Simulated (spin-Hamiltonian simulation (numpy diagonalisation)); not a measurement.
# Tl²⁺: a simulated EPR spectrum

A spin Hamiltonian for Tl²⁺ (an ion with a single 6s electron), solved numerically at 9.6 GHz and averaged over a powder, gives this EPR spectrum. It is a simulation with set parameters, not a fit to a sample.

Parameters: spin S = 1/2; g⊥ = 2.0040 and g∥ = 2.0015; A(²⁰⁵Tl) = 129700 MHz; line width 21 mT from peak to peak.

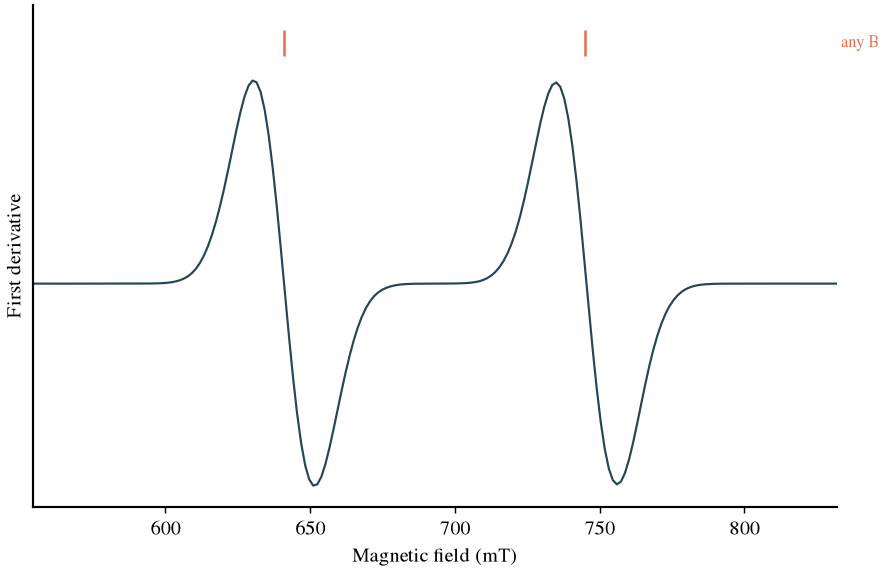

The marks above the curve show the computed positions, which hardly depend on the direction of the field, the nucleus included. The hyperfine coupling to ²⁰⁵Tl, 130 GHz, is larger than the microwave quantum of 9.6 GHz, so its lines don't lie evenly about the field of 342.4 mT that g alone would give. Within the plot the strongest are computed at 641.6 and 745.8 mT for a field along z. The anisotropy of g shifts the field by 0.43 mT at most, less than the line width of 21 mT, so it isn't resolved. Natural thallium also holds ²⁰³Tl, with the same spin and nearly the same coupling.
